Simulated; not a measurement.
# Mg on the Hf(0001) surface

Mg atoms on one face of a Hf(0001) slab of four planes, one for every four atoms of the outermost plane. The atoms were relaxed with PBE. Deeper planes are drawn paler.

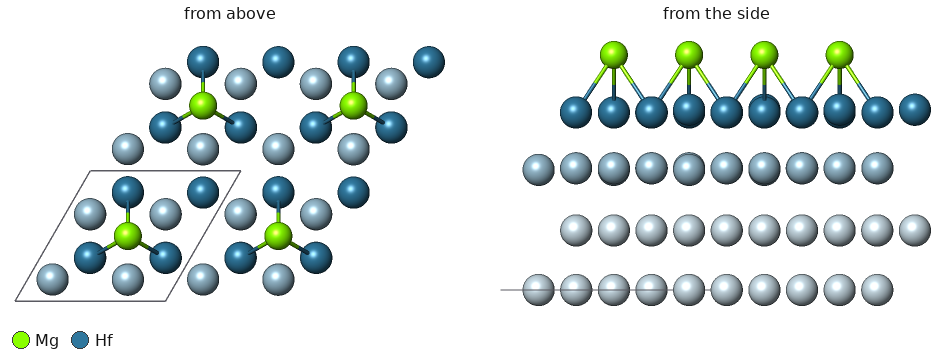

Each Mg sits in a hollow between three atoms, 2.42 Å above the outermost plane of Hf, with Mg–Hf distances of 3.07 Å. No atom of the second plane lies below it, which makes it the fcc hollow. Whether another site would be lower in energy isn't told by this run.

Cost of the run (relaxation of atoms and DOS, PBE, Hf16Mg, 17 atoms, k-mesh 6×6×1, cutoff 420 eV): 6.6 min of wall time on 4 threads of Arm Neoverse V1, shared host.
